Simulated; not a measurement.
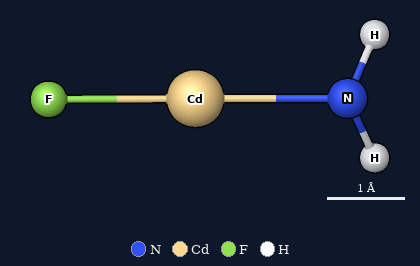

Fig. 1: The structure (ball-and-stick view, seen at an oblique angle). Sticks mark near contacts.

**Single-point calculation of CdNH₂F**

CdNH₂F, computed with HF/STO-3G, RHF.

The geometry comes from this level: PBE0-D4/def2-TZVP.

## The input
```yaml
basis:
  gaussian:
    orbitals: STO-3G
crystal:
  periodic: [false, false, false]
  atoms:
    - {symbol: N, position_ang: [-0.333400, 0.922000, -0.346300]}
    - {symbol: Cd, position_ang: [0.604700, -0.740300, 0.245400]}
    - {symbol: F, position_ang: [1.652200, -2.274900, 0.787100]}
    - {symbol: H, position_ang: [-0.955600, 0.728600, -1.123800]}
    - {symbol: H, position_ang: [-0.917900, 1.290800, 0.396200]}
hamiltonian:
  xc: hf
accuracy: high
output: {orbitals: {seedname: orbitals}}
```

Launched with:
```bash
dft run run.yaml --threads 1 --pin off --max-ram 2610MiB --events-out events.jsonl --progress --plain --runs-dir runs
```

## What the program printed
```
Functional definition: HF
  name "HF"
  exchange = exact_x
  correlation = 0
739 factors; integrals over basis functions are off by at most 5.0e-9 eV
mean field evaluation 1: about -151416.1377 eV, gradient 2.3e1 eV
mean field evaluation 2: about -151416.3305 eV, gradient 2.3e1 eV
mean field evaluation 4: about -151419.1406 eV, gradient 1.8e0 eV
mean field evaluation 8: about -151419.1594 eV, gradient 1.2e-1 eV
mean field evaluation 16: about -151419.1595 eV, gradient 9.4e-8 eV
mean field -151419.15950230 eV, -5564.5514761169 hartree, gradient 9.4e-8 eV, S^2 0.000000; 0 other end points of the search recorded, 0 dependent functions left out
reference -151419.15950230 eV, -5564.5514761169 hartree; 33, 33 occupied and 6, 6 virtual orbitals, 739 factors
Total energy: -151419.15950230 eV, -5564.5514761169 hartree
```

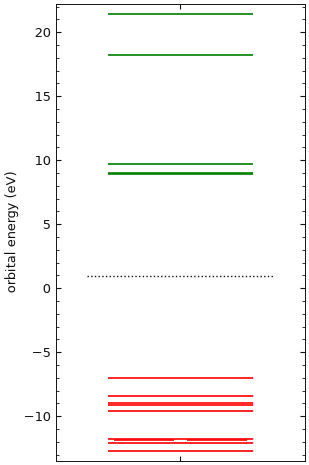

Fig. 2: Orbital energies near the frontier; the dotted line parts filled from empty levels, and levels within 0.02 eV of each other stand side by side. Highest filled −7.00 eV, lowest empty 8.95 eV, 15.95 eV apart.

## Summary

```csv
quantity,value
outcome,converged
total energy,−5564.551476 hartree
basis functions,39
SCF solution under orbital rotations,stable
HOMO,−7.00 eV
LUMO,8.95 eV
hardware,"1 thread of Arm Neoverse V2, 24 GiB of memory available, shared host"
wall time,0.58 s
peak memory,0.093 GiB
```
